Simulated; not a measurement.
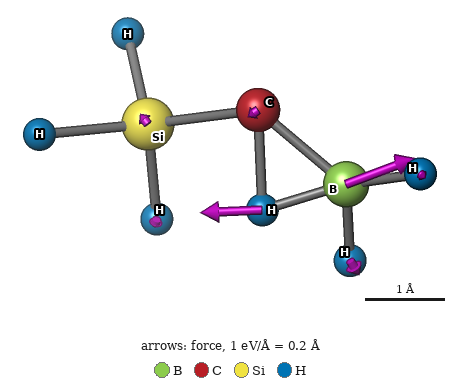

Starting geometry of CH₆BSi (charge −1) with the computed forces as purple arrows. The picture is a ball-and-stick view, seen at a tilt.

The calculation used an electronic-structure code, RKS PBE-D4/def2-SVPD.

The input:
```yaml
crystal:
  periodic: [false, false, false]
  atoms:
    - {symbol: B, position_ang: [-0.907853, 0.756866, -1.120656]}
    - {symbol: C, position_ang: [0.050534, 0.749839, -0.016817]}
    - {symbol: Si, position_ang: [0.612400, -0.766891, 0.781912]}
    - {symbol: H, position_ang: [-1.386044, -0.272621, -1.567826]}
    - {symbol: H, position_ang: [-1.281532, 1.791441, -1.654525]}
    - {symbol: H, position_ang: [-0.182957, -0.119351, -0.949569]}
    - {symbol: H, position_ang: [2.103887, -1.049411, 0.745539]}
    - {symbol: H, position_ang: [-0.007919, -2.001061, 0.194522]}
    - {symbol: H, position_ang: [0.351396, -0.895000, 2.272282]}
basis:
  gaussian: {orbitals: def2-SVPD}
total_charge: -1
hamiltonian: {xc: pbe, dispersion: d4}
relax: {f_tol: 0.03, max_steps: 250}
```

Run as
```bash
dft run in.yaml --threads 2 --pin off --events-out ev --progress --plain --max-ram 4352MiB
```

**What follows when this structure is relaxed?**

It isn't relaxed: the largest force vector, on B1, is 4.87 eV/Å. The final displacements have little in common with the starting forces (cosine between the two patterns 0.11). The energy falls by 304.6 kJ/mol in 16 geometry steps. Largest force component: 3.8 eV/Å at the start, 0.0073 eV/Å at the end. H5 moves most after the best rigid fit: 1.64 Å. Largest moves by element: H 1.64 Å, C 1.36 Å, B 0.14 Å, Si 0.13 Å. Near-neighbour distances that change, for instance: B1–H6 1.150 → 2.255 Å, C2–H6 1.296 → 1.109 Å, Si3–H8 1.501 → 1.537 Å, C2–Si3 1.804 → 1.825 Å. Bonds break: B1–H6 (1.15 → 2.25 Å). Bond angles that change, for instance: B1–C2–H6 48.8° → 120.8°, Si3–C2–H6 79.1° → 116.0°, C2–Si3–H8 112.9° → 117.3°. Cost: 32 s on 2 threads of Arm Neoverse V1, on a shared host.
